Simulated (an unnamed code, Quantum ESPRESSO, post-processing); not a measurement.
# 1T-HgF2, 1 layer in a field-effect set-up, part 5 of 7

How rigid are the bands of 1T-HgF2, 1 layer under field-effect doping?

Quantum ESPRESSO 7.5; plane-wave DFT, PBE, GBRV ultrasoft pseudopotentials; geometry by the unnamed code with PAW datasets.

So far. Step 7 (Self-consistent run: charge 0.0114 e against a gate): The run needed 11 iterations to bring the estimated error under 1e-07 Ry. Step 8 (Density by pp.x): The density integrates to 25.989 electrons, as the 25.99 of the input ask.

### 13. Electrostatic potential

The vacuum level is read from the electrostatic potential (plot_num = 11), averaged over planes.

File g2.pot.in:

```
&inputpp
  prefix = 'g2'
  outdir = './out'
  filplot = 'g2.pot.dat'
  plot_num = 11
/
```

Started as:

```sh
OMP_NUM_THREADS=1 mpirun -n 4 pp.x -in g2.pot.in > g2.pot.out
```

### 14. Band structure: charge 0.0343 e against a gate

File g2.bands.in:

```
&control
  prefix = 'g2.bands'
  outdir = './out'
  pseudo_dir = './pseudo'
  calculation = 'bands'
  tefield = .true.
  dipfield = .true.
  gate = .true.
/
&system
  ibrav = 0
  nat = 3
  ntyp = 2
  ecutwfc = 40
  ecutrho = 200
  occupations = 'smearing'
  smearing = 'fd'
  degauss = 0.004
  edir = 3
  emaxpos = 0.227743
  eopreg = 0.01
  eamp = 0.0
  zgate = 0.239743
  block = .true.
  block_1 = 0.157073
  block_2 = 0.322413
  block_height = 2.0
  tot_charge = 0.0343
  nbnd = 19
/
&electrons
  conv_thr = 1e-07
  mixing_beta = 0.4
  electron_maxstep = 120
  mixing_mode = 'local-TF'
/
ATOMIC_SPECIES
  F   18.9984  f_pbe_v1.4.uspp.F.UPF
  Hg  200.5920  hg_pbe_v1.uspp.F.UPF
CELL_PARAMETERS angstrom
  3.68834212525118 0.00000000000000 0.00000000000000
  -1.84417106262559 3.19419797831581 0.00000000000000
  0.00000000000000 0.00000000000000 24.19257585780000
ATOMIC_POSITIONS crystal
  F   0.666666666667 0.333333333333 0.458700472225
  Hg  -0.000000000000 -0.000000000000 0.499999966292
  F   0.333333333333 0.666666666667 0.541299561483
K_POINTS crystal_b
4
  0.0000000000 0.0000000000 0.0000000000 14
  0.5000000000 0.0000000000 0.0000000000 14
  0.3333333333 0.3333333333 0.0000000000 14
  0.0000000000 0.0000000000 0.0000000000 1
```

Started as:

```sh
cp -r out/g2.save out/g2.bands.save
cp out/g2.xml out/g2.bands.xml
OMP_NUM_THREADS=1 mpirun -n 4 pw.x -nk 4 -in g2.bands.in > g2.bands.out
```

The program printed:

```text
[banner, memory and clock lines left out]
Program PWSCF v.7.5 starts
[citation notice left out]

[...]
Message from routine setup:
[...]
bravais-lattice index     =            0
     lattice parameter (alat)  =       6.9700  a.u.
     unit-cell volume          =    1923.4094 (a.u.)^3
     number of atoms/cell      =            3
     number of atomic types    =            2
     number of electrons       =        25.97
     number of Kohn-Sham states=           19
     kinetic-energy cutoff     =      40.0000  Ry
     charge density cutoff     =     200.0000  Ry
     Exchange-correlation= SLA  PW   PBE  PBE
                           (   1   4   3   4   0   0   0)

[...]
PseudoPot. # 1 for F  read from file:
     ./pseudo/f_pbe_v1.4.uspp.F.UPF
     Pseudo is Ultrasoft, Zval =  7.0
     Generated by new atomic code, or converted to UPF format
     Using radial grid of  799 points,  4 beta functions with:
                l(1) =   0
                l(2) =   0
                l(3) =   1
                l(4) =   1
     Q(r) pseudized with  8 coefficients,  rinner =    0.950   0.950   0.950

     PseudoPot. # 2 for Hg read from file:
     ./pseudo/hg_pbe_v1.uspp.F.UPF
     Pseudo is Ultrasoft + core correction, Zval = 12.0
     Generated by new atomic code, or converted to UPF format
     Using radial grid of  985 points,  6 beta functions with:
                l(1) =   0
                l(2) =   0
                l(3) =   1
                l(4) =   1
                l(5) =   2
                l(6) =   2
     Q(r) pseudized with  8 coefficients,  rinner =    2.000   2.000   2.000
                                                       2.000   2.000

     atomic species   valence    mass     pseudopotential
     F                 7.00    18.99840     F ( 1.00)
     Hg               12.00   200.59200     Hg( 1.00)

      6 Sym. Ops. (no inversion) found

                                    s                        frac. trans.

      isym =  1     identity

 cryst.   s( 1) = (     1          0          0      )
                  (     0          1          0      )
                  (     0          0          1      )

 cart.    s( 1) = (  1.0000000  0.0000000  0.0000000 )
                  (  0.0000000  1.0000000  0.0000000 )
                  (  0.0000000  0.0000000  1.0000000 )

      isym =  2     120 deg rotation - cryst. axis [0,0,1]

 cryst.   s( 2) = (     0          1          0      )
                  (    -1         -1          0      )
                  (     0          0          1      )

 cart.    s( 2) = ( -0.5000000 -0.8660254  0.0000000 )
                  (  0.8660254 -0.5000000  0.0000000 )
                  (  0.0000000  0.0000000  1.0000000 )

      isym =  3     120 deg rotation - cryst. axis [0,0,-1]

 cryst.   s( 3) = (    -1         -1          0      )
                  (     1          0          0      )
                  (     0          0          1      )

 cart.    s( 3) = ( -0.5000000  0.8660254  0.0000000 )
                  ( -0.8660254 -0.5000000  0.0000000 )
                  (  0.0000000  0.0000000  1.0000000 )

      isym =  4     inv. 180 deg rotation - cart. axis [1,0,0]

 cryst.   s( 4) = (    -1          0          0      )
                  (     1          1          0      )
                  (     0          0          1      )

 cart.    s( 4) = ( -1.0000000  0.0000000  0.0000000 )
                  (  0.0000000  1.0000000  0.0000000 )
                  (  0.0000000  0.0000000  1.0000000 )

      isym =  5     inv. 180 deg rotation - cryst. axis [0,1,0]

 cryst.   s( 5) = (     1          1          0      )
                  (     0         -1          0      )
                  (     0          0          1      )

 cart.    s( 5) = (  0.5000000  0.8660254  0.0000000 )
                  (  0.8660254 -0.5000000  0.0000000 )
                  (  0.0000000  0.0000000  1.0000000 )

      isym =  6     inv. 180 deg rotation - cryst. axis [1,1,0]

 cryst.   s( 6) = (     0         -1          0      )
                  (    -1          0          0      )
                  (     0          0          1      )

 cart.    s( 6) = (  0.5000000 -0.8660254  0.0000000 )
                  ( -0.8660254 -0.5000000  0.0000000 )
                  (  0.0000000  0.0000000  1.0000000 )

[...]
number of k points=    43  Fermi-Dirac smearing, width (Ry)=  0.0040
[...]
Dense  grid:    91993 G-vectors     FFT dimensions: (  32,  32, 216)

     Smooth grid:    65555 G-vectors     FFT dimensions: (  30,  30, 192)

     Adding charged plate to compensate the charge of the system - add_gatefield
     see PRB 89, 245406 (2014), works only for 2D systems perpendicular to z
                                i.e. 3rd lattice vector is (0,0,c)

        prefactor of the potential in [Ha a.u.]:     0.005123
               position of the gate within cell:     0.23974
         ion-gate + gate-gate contribution to the total energy:     2.335996
                         gate-gate contribution:     0.001339

        Adding potential to prevent charge spilling into region of the gate
        Potential is linearly increased and decreased within the first/last eopreg of block_size
        block_size =  0.16534 in units of unit cell length
        block_height =  2.00000 in Ry

     The potential is recalculated from file :
     ./out/g2.bands.save/charge-density

     negative rho (up, down):  3.998E-04 0.000E+00

     Adding external electric field

     Computed dipole along edir(3) :
        Elec. dipole         -1.8046 Ry au,         -4.5867 Debye
        Ion. dipole          -1.8024 Ry au,         -4.5813 Debye
        Dipole                0.3279 Ry au,          0.8335 Debye
        Dipole field          0.0021 Ry au,

        Potential amp.       -0.1939 Ry
        Total length         45.2602 bohr

     Starting wfcs are   17 randomized atomic wfcs +    2 random wfcs

     Band Structure Calculation
     Davidson diagonalization with overlap

     Computing kpt #:     1  of    11 on this pool

     Computing kpt #:     2  of    11 on this pool

     Computing kpt #:     3  of    11 on this pool

     Computing kpt #:     4  of    11 on this pool

     Computing kpt #:     5  of    11 on this pool

     Computing kpt #:     6  of    11 on this pool

     Computing kpt #:     7  of    11 on this pool

     Computing kpt #:     8  of    11 on this pool

     Computing kpt #:     9  of    11 on this pool

     Computing kpt #:    10  of    11 on this pool

     Computing kpt #:    11  of    11 on this pool

     ethr =  3.85E-10,  avg # of iterations = 60.3

     End of band structure calculation

          k = 0.0000 0.0000 0.0000 (  8127 PWs)   bands (ev):

   -27.2436 -26.8312 -11.5842 -11.5842 -11.0000 -10.0119 -10.0119  -8.4010
    -8.3294  -8.3294  -7.9317  -6.4296  -6.4296  -4.6223   0.1566   1.4252
     1.8533   2.5663   3.5436

          k = 0.0357 0.0206 0.0000 (  8129 PWs)   bands (ev):

   -27.2413 -26.8322 -11.5770 -11.5756 -10.9939 -10.0210 -10.0171  -8.5164
    -8.3279  -8.2317  -7.9248  -6.4491  -6.4348  -4.5914   0.1811   1.4441
     1.8720   2.5838   3.5590

[...]
```

Read from the output:

```
valence top, on the run's zero       : -6.430 eV
conduction bottom, on the run's zero : -4.622 eV
gap by band count                    : 1.807 eV
```

Band numbers count within the set of bands kept for display. The electronic bands at the labelled points (eV, zero at the Fermi level; v1 is the highest filled band, c1 the lowest empty one):

```tsv
point	v4	v3	v2	v1	c1	c2
Γ	-1.98	-1.58	-0.08	-0.08	1.73	6.51
M	-2.63	-1.76	-0.79	-0.23	4.39	8.19
K	-2.04	-2.02	-0.71	-0.69	4.68	9.70
Γ	-1.98	-1.58	-0.08	-0.08	1.73	6.51
```

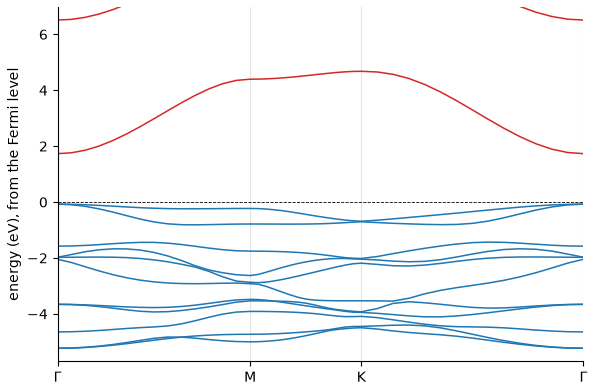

Electronic bands along the path; lines of filled and empty bands in two colours.

Along this path the valence top lies at Γ and the conduction bottom at Γ.

### 15. Induced charge

The planar mean oscillates, so the rows of the table below give means over windows of 2.5 Å about each position, cut where the curve ends. Its maxima inside the range that stand out by 2 % of the span (Å: e/Å³): 10.9: -0.00121, 11.8: -2.0e-4, 12.8: 2.4e-4. Its minima: 10.5: -0.00163, 11.2: -0.00193, 12.2: -4.6e-4, 13.1: -5.8e-4.

The planar mean by z; means over each step:

```tsv
z (Å)	planar mean (e/Å³)
5.0	-5.1e-9
7.5	-6.4e-6
10.0	-8.5e-4
12.5	-3.1e-4
15.0	3.8e-6
17.5	4.3e-9
```

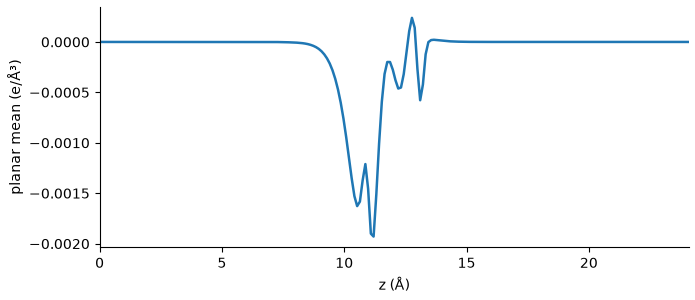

Planar mean against z.

Running integral, electrons below z against z:

```tsv
z (Å)	running integral, electrons below z (e/Å²)
6	-6.9e-9
8	-2.9e-6
10	-4.1e-4
12	-0.00264
14	-0.00292
16	-0.00291
18	-0.00291
20	-0.00291
22	-0.00291
24	-0.00291
```

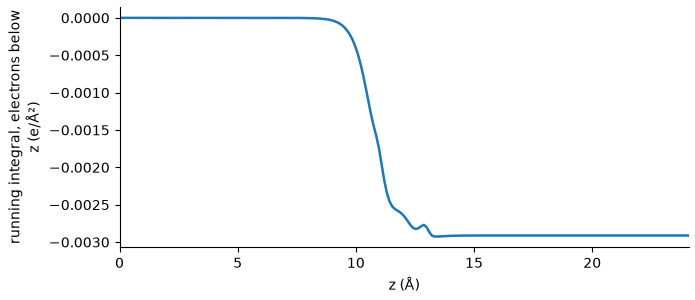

Running integral, electrons below z against z.

### 16. Ground state: charge 0.0685 e against a gate

File g3.in:

```
&control
  prefix = 'g3'
  outdir = './out'
  pseudo_dir = './pseudo'
  calculation = 'scf'
  tprnfor = .true.
  tefield = .true.
  dipfield = .true.
  gate = .true.
/
&system
  ibrav = 0
  nat = 3
  ntyp = 2
  ecutwfc = 40
  ecutrho = 200
  occupations = 'smearing'
  smearing = 'fd'
  degauss = 0.004
  edir = 3
  emaxpos = 0.227743
  eopreg = 0.01
  eamp = 0.0
  zgate = 0.239743
  block = .true.
  block_1 = 0.157073
  block_2 = 0.322413
  block_height = 2.0
  tot_charge = 0.0685
  nbnd = 19
/
&electrons
  conv_thr = 1e-07
  mixing_beta = 0.4
  electron_maxstep = 120
  mixing_mode = 'local-TF'
  startingpot = 'file'
/
ATOMIC_SPECIES
  F   18.9984  f_pbe_v1.4.uspp.F.UPF
  Hg  200.5920  hg_pbe_v1.uspp.F.UPF
CELL_PARAMETERS angstrom
  3.68834212525118 0.00000000000000 0.00000000000000
  -1.84417106262559 3.19419797831581 0.00000000000000
  0.00000000000000 0.00000000000000 24.19257585780000
ATOMIC_POSITIONS crystal
  F   0.666666666667 0.333333333333 0.458700472225
  Hg  -0.000000000000 -0.000000000000 0.499999966292
  F   0.333333333333 0.666666666667 0.541299561483
K_POINTS automatic
  18 18 1 0 0 0
```

Started as:

```sh
cp -r out/g2.save out/g3.save
OMP_NUM_THREADS=1 mpirun -n 4 pw.x -nk 4 -in g3.in > g3.out
```

The program printed:

```text
[banner, memory and clock lines left out]
Program PWSCF v.7.5 starts
[...]
Message from routine setup:
[...]
number of electrons       =        25.93
     number of Kohn-Sham states=           19
     kinetic-energy cutoff     =      40.0000  Ry
     charge density cutoff     =     200.0000  Ry
[...]
number of k points=    37  Fermi-Dirac smearing, width (Ry)=  0.0040
[...]
Dense  grid:    91993 G-vectors     FFT dimensions: (  32,  32, 216)
[...]
The initial density is read from file :
[...]
negative rho (up, down):  3.992E-04 0.000E+00
[...]
Starting wfcs are   17 randomized atomic wfcs +    2 random wfcs
[...]
negative rho (up, down):  3.283E-04 0.000E+00
[...]
estimated scf accuracy    <       0.00557737 Ry
[...]
negative rho (up, down):  5.272E-04 0.000E+00
[...]
estimated scf accuracy    <       0.00243179 Ry
[...]
negative rho (up, down):  1.049E-03 0.000E+00
[...]
estimated scf accuracy    <       0.00079250 Ry
[...]
negative rho (up, down):  1.085E-03 0.000E+00
[...]
estimated scf accuracy    <       0.00010991 Ry
[...]
negative rho (up, down):  8.919E-04 0.000E+00
[...]
estimated scf accuracy    <       0.00003972 Ry
[...]
negative rho (up, down):  5.644E-04 0.000E+00
[...]
estimated scf accuracy    <       0.00001790 Ry
[...]
negative rho (up, down):  2.878E-04 0.000E+00
[...]
estimated scf accuracy    <       0.00001002 Ry
[...]
negative rho (up, down):  2.031E-04 0.000E+00
[...]
estimated scf accuracy    <       0.00000664 Ry
[...]
negative rho (up, down):  3.493E-04 0.000E+00
[...]
estimated scf accuracy    <       0.00000315 Ry
[...]
negative rho (up, down):  3.634E-04 0.000E+00
[...]
estimated scf accuracy    <       0.00000144 Ry
[...]
negative rho (up, down):  3.581E-04 0.000E+00
[...]
estimated scf accuracy    <       0.00000036 Ry
[...]
negative rho (up, down):  3.896E-04 0.000E+00
[...]
Total length         45.2602 bohr
[...]
estimated scf accuracy    <       0.00000017 Ry
[...]
negative rho (up, down):  4.058E-04 0.000E+00
[...]
Computed dipole along edir(3) :
[...]
Dipole                0.6560 Ry au,          1.6673 Debye
        Dipole field          0.0043 Ry au,
        Potential amp.       -0.3879 Ry
        Total length         45.2602 bohr
[...]
the Fermi energy is    -6.6709 ev
!    total energy              =    -200.87572380 Ry
     estimated scf accuracy    <       0.00000004 Ry
     smearing contrib. (-TS)   =      -0.00091423 Ry
     internal energy E=F+TS    =    -200.87480957 Ry
[...]
one-electron contribution =   -1242.35593167 Ry
     hartree contribution      =     630.27679738 Ry
     xc contribution           =     -57.64941755 Ry
     ewald contribution        =     464.18041726 Ry
     electric field correction =       0.00281117 Ry
     gate field correction     =       4.67051384 Ry
     convergence has been achieved in  13 iterations
     negative rho (up, down):  4.058E-04 0.000E+00
[...]
Total force =     0.016115     Total SCF correction =     0.001104
[...]
```

This step gave:

| Property | Result |
| --- | --- |
| Fermi energy | -6.671 eV |

### 17. Valence density

File g3.rho.in:

```
&inputpp
  prefix = 'g3'
  outdir = './out'
  filplot = 'g3.rho.dat'
  plot_num = 0
/
```

Started as:

```sh
OMP_NUM_THREADS=1 mpirun -n 4 pp.x -in g3.rho.in > g3.rho.out
```

This step gave:

- electrons by integration: 25.93 e

### 18. Potential by pp.x

File g3.pot.in:

```
&inputpp
  prefix = 'g3'
  outdir = './out'
  filplot = 'g3.pot.dat'
  plot_num = 11
/
```

Started as:

```sh
OMP_NUM_THREADS=1 mpirun -n 4 pp.x -in g3.pot.in > g3.pot.out
```

Each curve counts from the Fermi level of its own run.

The runs together. The potential energy by z:

```tsv
z (Å)	1.0×10¹³ holes per cm² (eV)	2.9×10¹³ holes per cm² (eV)	5.8×10¹³ holes per cm² (eV)
0.0	8.00	8.04	8.05
2.5	8.00	8.04	8.05
5.0	35.2	35.3	35.3
7.5	35.8	37.0	38.8
10.0	7.89	8.26	8.75
12.5	-4.28	-4.23	-4.20
15.0	7.98	8.02	8.04
17.5	8.00	8.04	8.05
20.0	8.00	8.04	8.05
22.5	8.00	8.04	8.05
```

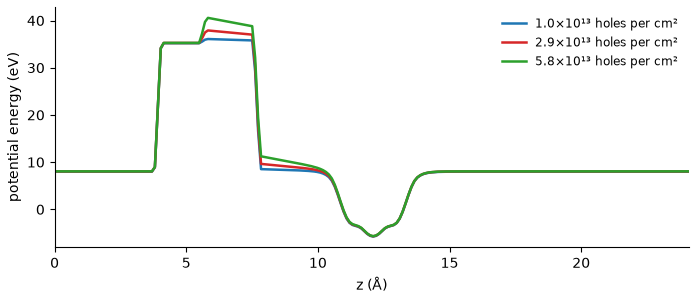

Potential energy against z.

(Part 5 of 7 ends here.)

[Logs are printed without paths, hosts, clocks, repeated set-up lines and the standing remarks that a program may print on its own settings, such as how far it seeks lower states.]

[Hosts, paths, dates, database ids (printed as entryN), source tags and the programs' standing remarks are cut or masked in the printed files.]

[Maps of the electrostatic potential energy from the unnamed code leave out the sawtooth potential of an applied field or a dipole correction, so their vacuum need not be flat; planar profiles and work functions include it.]
